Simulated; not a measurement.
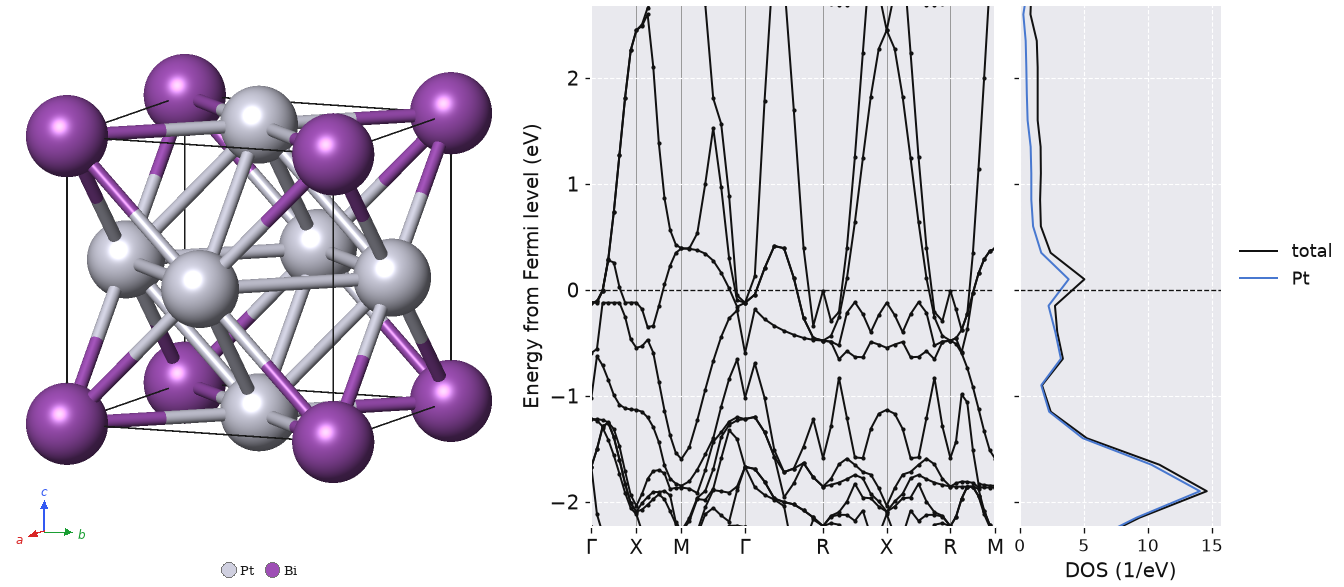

Band structure and density of states, beside the structure. Energies are counted from the Fermi level. The path runs straight from each named point to the next. The partial curves are projected on Löwdin-orthogonalised atomic shells.

Structure: BiPt3, space group Pm-3m (No. 221), 4 atoms in the cell, a structure borrowed from another compound.

Computed with an electronic-structure code: DFT with r2SCAN, PAW plane waves, no spin polarisation, 8×8×8 k mesh, 500 eV cutoff, cold smearing of 0.14 eV.

Question: Is there a gap at the Fermi level?

Answer: A metal: 3 bands cross the Fermi level along this path.

Question: What is the density of states at the Fermi level?

Answer: The density of states at the Fermi level is about 3.9 per eV and cell (mean within 0.25 eV), or 0.97 per atom.

Question: Which states dominate at the Fermi level?

Answer: By projected weight, the states within 0.3 eV of the Fermi level are Pt (80 %).

The structure was built from a prototype or by substitution, so it need not be a known phase. The cell is at −14 GPa in this functional. Spin-orbit coupling is left out, which matters for Bi and Pt.

Run time: the run behind this (4 atoms in its input) needed 45 s on one thread (processor not recorded). The program was a development build.
